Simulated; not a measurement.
# Hybrid functionals on fluorite-type CdF2, an end member of the CaF2–CdF2 series (96 atoms)

What does exact exchange change in fluorite-type CdF2, an end member of the CaF2–CdF2 series (96 atoms)?

Program: an electronic-structure code. Level of theory: Kohn-Sham DFT, PBE, PAW (set soft_2), plane waves. Results are calculated unless marked as measured.

## Step 1: Starting point

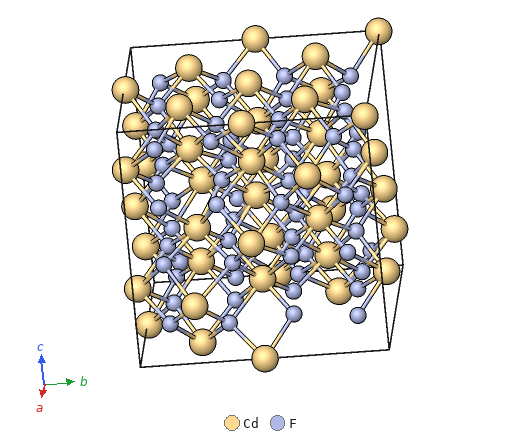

The starting structure, seen slightly off an axis (cadmium orange, fluorine light blue). Some periodic images of atoms are drawn too.

The cell holds 96 atoms: 32 Cd and 64 F. Its edges and angles: a = 10.780 Å, b = 10.780 Å, c = 10.780 Å, α = 90.0°, β = 90.0°, γ = 90.0°. It derives from CdF2. Fluorite-type CaF2, 2 x 2 x 2 conventional cells, 32 of 32 Ca sites given to Cd at random (x = 1.000), lattice by Vegard's rule (a = 5.39 Å); every coordinate displaced by a Gaussian of 0.09 Å.

Limits known from the start: The Brillouin zone is sampled at Γ only, in a cell whose shortest periodic width is 11 Å.

## Step 2: Plane-wave single point

This run is the reference for what follows, at a cutoff of 420 eV.

The input, input.yaml:

```yaml
crystal:
  lattice:
    - [10.78, 0.0, 0.0]
    - [0.0, 10.78, 0.0]
    - [0.0, 0.0, 10.78]
  atoms:
    - { symbol: Cd, position: [0.99781, 0.99574, 0.99429] }
    - { symbol: F, position: [0.12144, 0.12202, 0.12145] }
    - { symbol: F, position: [0.36884, 0.37628, 0.37202] }
    - { symbol: Cd, position: [0.99097, 0.24024, 0.23866] }
    - { symbol: F, position: [0.14034, 0.37777, 0.38034] }
    - { symbol: F, position: [0.36464, 0.12429, 0.14691] }
    - { symbol: Cd, position: [0.25047, 0.00273, 0.24389] }
    - { symbol: F, position: [0.39056, 0.12814, 0.36235] }
    - { symbol: F, position: [0.12027, 0.3863, 0.12996] }
    - { symbol: Cd, position: [0.25605, 0.24723, 0.9873] }
    - { symbol: F, position: [0.3676, 0.36015, 0.12774] }
    - { symbol: F, position: [0.11472, 0.1148, 0.37956] }
    - { symbol: Cd, position: [0.00583, 0.01066, 0.50084] }
    - { symbol: F, position: [0.13192, 0.12793, 0.62751] }
    - { symbol: F, position: [0.36171, 0.36511, 0.88165] }
    - { symbol: Cd, position: [0.00695, 0.24073, 0.76373] }
    - { symbol: F, position: [0.11566, 0.36641, 0.87479] }
    - { symbol: F, position: [0.37133, 0.11466, 0.62486] }
    - { symbol: Cd, position: [0.24949, 0.01216, 0.75581] }
    - { symbol: F, position: [0.3798, 0.11981, 0.87976] }
    - { symbol: F, position: [0.13236, 0.37534, 0.62427] }
    - { symbol: Cd, position: [0.24362, 0.2547, 0.50407] }
    - { symbol: F, position: [0.36784, 0.37837, 0.62573] }
    - { symbol: F, position: [0.12788, 0.11563, 0.88754] }
    - { symbol: Cd, position: [0.99983, 0.50108, 0.99977] }
    - { symbol: F, position: [0.13435, 0.62657, 0.12432] }
    - { symbol: F, position: [0.36592, 0.87569, 0.38029] }
    - { symbol: Cd, position: [0.00981, 0.74142, 0.2612] }
    - { symbol: F, position: [0.12274, 0.87316, 0.35753] }
    - { symbol: F, position: [0.36538, 0.61154, 0.12312] }
    - { symbol: Cd, position: [0.24464, 0.50506, 0.2459] }
    - { symbol: F, position: [0.36746, 0.62882, 0.37722] }
    - { symbol: F, position: [0.12422, 0.88945, 0.11367] }
    - { symbol: Cd, position: [0.25777, 0.75704, 0.99985] }
    - { symbol: F, position: [0.36838, 0.86648, 0.11461] }
    - { symbol: F, position: [0.11478, 0.64813, 0.3689] }
    - { symbol: Cd, position: [0.00286, 0.49247, 0.49118] }
    - { symbol: F, position: [0.13214, 0.62356, 0.6196] }
    - { symbol: F, position: [0.37563, 0.85939, 0.88021] }
    - { symbol: Cd, position: [0.99786, 0.74316, 0.75964] }
    - { symbol: F, position: [0.13086, 0.87739, 0.8608] }
    - { symbol: F, position: [0.38591, 0.6373, 0.61775] }
    - { symbol: Cd, position: [0.24977, 0.50075, 0.74189] }
    - { symbol: F, position: [0.37553, 0.63621, 0.87014] }
    - { symbol: F, position: [0.13803, 0.88345, 0.62395] }
    - { symbol: Cd, position: [0.2538, 0.75578, 0.49456] }
    - { symbol: F, position: [0.37227, 0.88192, 0.63632] }
    - { symbol: F, position: [0.11459, 0.61294, 0.87494] }
    - { symbol: Cd, position: [0.49668, 0.00665, 0.99867] }
    - { symbol: F, position: [0.62033, 0.12589, 0.12761] }
    - { symbol: F, position: [0.87138, 0.39807, 0.36863] }
    - { symbol: Cd, position: [0.49963, 0.2405, 0.25282] }
    - { symbol: F, position: [0.62085, 0.36879, 0.37545] }
    - { symbol: F, position: [0.87637, 0.12554, 0.13101] }
    - { symbol: Cd, position: [0.74383, 0.99806, 0.24205] }
    - { symbol: F, position: [0.86012, 0.12212, 0.37717] }
    - { symbol: F, position: [0.63185, 0.37303, 0.12573] }
    - { symbol: Cd, position: [0.74971, 0.23642, 0.99844] }
    - { symbol: F, position: [0.87485, 0.36166, 0.11659] }
    - { symbol: F, position: [0.61226, 0.12312, 0.36807] }
    - { symbol: Cd, position: [0.49614, 0.9981, 0.50353] }
    - { symbol: F, position: [0.61592, 0.10321, 0.63748] }
    - { symbol: F, position: [0.87813, 0.36105, 0.89026] }
    - { symbol: Cd, position: [0.5078, 0.23947, 0.73402] }
    - { symbol: F, position: [0.63771, 0.36714, 0.87618] }
    - { symbol: F, position: [0.87737, 0.12511, 0.62401] }
    - { symbol: Cd, position: [0.74699, 0.99728, 0.74832] }
    - { symbol: F, position: [0.87415, 0.13207, 0.87106] }
    - { symbol: F, position: [0.61031, 0.36485, 0.63061] }
    - { symbol: Cd, position: [0.74846, 0.26032, 0.48434] }
    - { symbol: F, position: [0.88725, 0.35914, 0.62495] }
    - { symbol: F, position: [0.62557, 0.12222, 0.86548] }
    - { symbol: Cd, position: [0.50326, 0.5006, 0.99198] }
    - { symbol: F, position: [0.62597, 0.60862, 0.14401] }
    - { symbol: F, position: [0.86582, 0.86125, 0.37676] }
    - { symbol: Cd, position: [0.50159, 0.74963, 0.24231] }
    - { symbol: F, position: [0.64177, 0.88369, 0.38464] }
    - { symbol: F, position: [0.86684, 0.6223, 0.13272] }
    [... 12 atom lines left out ...]
    - { symbol: Cd, position: [0.75953, 0.50503, 0.75307] }
    - { symbol: F, position: [0.86928, 0.62685, 0.88038] }
    - { symbol: F, position: [0.62567, 0.88567, 0.61237] }
    - { symbol: Cd, position: [0.7546, 0.7508, 0.49054] }
    - { symbol: F, position: [0.87033, 0.87527, 0.62237] }
    - { symbol: F, position: [0.62965, 0.6192, 0.87473] }
kpoints:
  mp_grid: { grid: [1, 1, 1] }
hamiltonian:
  xc: pbe
scf:
  occupations: { method: gaussian, width: 0.05 }
output:
  forces: true
  stress: true
  populations: true
  dos:
    method: { smearing: { sigma: 0.08 } }
    de: 0.1
    projected: { site_lists: { Cd: [Cd], F: [F] } }
  eigenvalues: true
  write_density: true
  write_potential: true
  volumetric_format: npy
```

Launch:

```
$ dft run input.yaml --threads 4 --pin off --max-ram 8192MiB --backend cpu --events-out ev --progress --plain --runs-dir out
```

Numbers of over 12 decimals in the logs are rounded to 6 here.

Log:

```text
Engine: dft, aarch64-unknown-linux-gnu
Pseudopotentials: kind: paw
Pseudopotential: Cd, paw, valence charge 20, recommended cutoff 420 eV (normal), Cd.paw
Pseudopotential: F, paw, valence charge 7, recommended cutoff 420 eV (normal), F.paw
[... 5 lines on functional and potentials left out ...]
Crystal: 96 atoms, lattice volume = 1252.727 Å³
Basis set: ecut = 420 eV, 24405 PW (Γ), exchange–correlation on 150×150×150 points (8 copies of the dense FFT grid, shifted against one another)
Bands: 653, of which v1, the nominal top of the filled ones, is band 544 counted from 1 (543 counted from 0)
Symmetry: 1 space group operations
Space group: P1 (ITA 1), of the structure as read, at distance tolerance 1.1e-4 Å
k-points: 1
[... 5 lines on functional and potentials left out ...]
Initial density: superposition of atomic densities (neutral atoms: chi_scale 0, normalization atom), corrected by the library's trained network
Initial wavefunctions: pseudopotential atomic-orbital guess
Functional: x = pbe(κ = 0.804, μ = 0.219515), c = pbe(β = 0.066725)
SCF iter   1: F=—  HF=-315899.387157 eV  |F-HF|=—  |Δ(HF+E_count)|=         —  Δρ=1.66e-3  dr2=2.80e-2  ethr=1.77e-3  ⟨swp⟩=5.0  Hψ=2142  notcnv=0  defer=45
preconditioner: auto → Resta (q_TF=auto, 2.665 Å⁻¹)  ε∞=4.6  [insulator: Δε(μ)=2.292 eV  Ē_g=15.921 eV  σ=0.050 eV  W_gap=1.00  n_scr=388 (ndim 8)  ℏωp=30.3 eV  f_vac=0.138  D(μ)=0.00/eV (n_scr^D=0)  ε∞_Penn≈4.6]
SCF iter   2: F=—  HF=-315899.400460 eV  |F-HF|=—  |Δ(HF+E_count)|=   1.33e-2  Δρ=7.24e-4  dr2=6.58e-3  ethr=2.57e-6  ⟨swp⟩=2.0  Hψ=1167  notcnv=0  defer=100
SCF iter   3: F=—  HF=-315899.402365 eV  |F-HF|=—  |Δ(HF+E_count)|=   1.90e-3  Δρ=3.11e-4  dr2=2.20e-3  ethr=6.05e-7  ⟨swp⟩=2.0  Hψ=904  notcnv=0  defer=100
SCF iter   4: F=—  HF=-315899.402237 eV  |F-HF|=—  |Δ(HF+E_count)|=   1.28e-4  Δρ=8.97e-5  dr2=1.63e-4  ethr=2.03e-7  ⟨swp⟩=2.0  Hψ=748  notcnv=0  defer=100
SCF iter   5: F=—  HF=-315899.402567 eV  |F-HF|=—  |Δ(HF+E_count)|=   3.30e-4  Δρ=6.37e-5  dr2=3.50e-5  ethr=1.50e-8  ⟨swp⟩=2.0  Hψ=954  notcnv=0  defer=100
SCF iter   6: F=—  HF=-315899.398469 eV  |F-HF|=—  |Δ(HF+E_count)|=   4.10e-3  Δρ=2.47e-5  dr2=5.84e-6  ethr=3.22e-9  ⟨swp⟩=2.0  Hψ=967  notcnv=0  defer=100
SCF iter   7: F=—  HF=-315899.398472 eV  |F-HF|=—  |Δ(HF+E_count)|=   2.70e-6  Δρ=8.04e-6  dr2=7.19e-7  ethr=5.37e-10  ⟨swp⟩=2.0  Hψ=970  notcnv=0  defer=100
SCF iter   8: F=—  HF=-315899.398473 eV  |F-HF|=—  |Δ(HF+E_count)|=   1.05e-6  Δρ=4.89e-6  dr2=1.97e-7  ethr=6.61e-11  ⟨swp⟩=2.0  Hψ=970  notcnv=0  defer=100
SCF iter   9: F=-315899.398473 eV  HF=-315899.398473 eV  |F-HF|=1.18e-8  |Δ(HF+E_count)|=   3.73e-8  Δρ=1.76e-6  dr2=2.49e-8  ethr=9.19e-12  ⟨swp⟩=15.0  Hψ=4680  notcnv=0
SCF 1 converged in 9 iterations: F = -315899.398473 eV  dr2 = 2.49e-8
  greatest PAW one-centre occupation: 1.001 electrons in one spin orbital (limit 2), on the Cd atom at site 78 (counted from 0), in its partial waves of l = 1
SCF converged after 9 iterations
Free energy (F): -315899.398473 eV
Harris-Foulkes:  -315899.398473 eV  (|F-HF|=1.18e-8)
Internal energy: -315899.398473 eV  (E = F + TS)
E sigma→0 (E₀):  -315899.398473 eV
Fermi energy:    8.352647 eV
--- Per-component energies (eV) ---
  E_band       = -15396.922404
  E_kinetic    = 29434.434666
  E_local      = -137053.125449  (includes V_loc(G=0)·N_el)
  E_nonlocal   = 5900.615700
  E_hartree    = 60813.190457
  E_xc         = -10737.572147
  E_vxc        = -13604.950368  (∫ρ·V_xc dr)
  E_paw        = -143618.275648  (= ΣΔE_a)
  E_vpaw       = -21700.401678  (= ΣTr[D̂ρ^β])
  E_aug_tail   = 0.132057  (compensation charges beyond the density's cutoff)
  E_ewald      = -120638.798108
  E_smearing   = -0.000000  (= −TS)
  E_closure    = 0.000000  (closes the sum)
  Σ components = -315899.398473   (vs F -315899.398473, Δ=0.00e0)
--- Forces (eV/Å), atoms counted from 1 ---
  atom   1  Cd    -0.03953701    -0.01652381     0.30965442
  atom   2  F      0.04022233     0.73509323     0.12191211
  atom   3  F      0.52838385     0.08553023     0.50038892
  atom   4  Cd     1.05153715     0.99326195     0.78441134
  atom   5  F     -1.13624383     0.04232977    -0.37920058
  atom   6  F      0.59491027    -0.12704120    -2.27391402
  atom   7  Cd    -0.87375704    -0.73725333     0.87776657
  atom   8  F     -1.90942033    -0.98824053     2.15739722
  atom   9  F     -0.23181534    -0.63786433    -0.12463236
  atom  10  Cd    -1.22225533    -0.23211922     2.22837978
  atom  11  F      0.44306530     0.38707979    -0.34783958
  atom  12  F      0.74179475     1.17106281    -0.78540896
  atom  13  Cd    -1.13360056    -1.65240263     0.59046037
  atom  14  F     -0.31862593     0.35287790     0.25211866
[...]
atom  95  F      0.58385624     0.08773900     0.67123746
  atom  96  F     -0.47419422     0.27591871    -0.03861543
  max |Σ_I F_I| component: 7.42e-5 eV/Å
--- Stress (GPa, compression-positive) ---
        9.017400       0.220278      -0.115059
        0.220278       9.009848      -0.726465
       -0.115059      -0.726465       8.658068
  P = ⅓ Tr σ = 8.8951 GPa (88.951 kbar)
--- Band table (eV) ---
  k-point 0: bands = ["-92.6488", "-92.5282", "-92.4966", "-92.4476", [... 637 levels ...], "19.9522", "19.9880", "20.0430", "20.1176", "20.1509", "20.1887", "20.2748", "20.3376", "20.4290", "20.4640", "20.4969", "20.5512"]
--- Löwdin populations: 96 sites ---
  site symbol       q [e]
     0     Cd     18.4442
     1      F      7.7112
     2      F      7.7085
[...]
95      F      7.7034
  spilling = 0.004051 (of n_electrons = 1088.000000)
```

Run time: 42 s. Hardware: 4 threads of Arm Neoverse V1, shared host; peak memory 2.2 GiB; 2.6 min of CPU time.

Read from the output:

```
free energy                                      : -315899.3985 eV
free energy per atom                             : -3290.6187 eV/atom
SCF cycles                                       : 9
pressure                                         : 8.895 GPa
r.m.s. force component                           : 0.9077 eV/Å
longest force                                    : 5.249 eV/Å
Fermi energy                                     : 8.353 eV
gap (highest filled to lowest empty level) : 2.181 eV
spilling of the projection                       : 0.004051
```

The r.m.s. force component of 0.91 eV/Å and the pressure of 8.9 GPa set the scale for the differences below.

[end of part 1 of 3]

[Logs are printed without paths, hosts, clocks, repeated set-up lines and the standing remarks that a program may print on its own settings, such as how far it seeks lower states.]

[Hosts, paths, dates, database ids (printed as entryN), source tags and the programs' standing remarks are cut or masked in the printed files.]
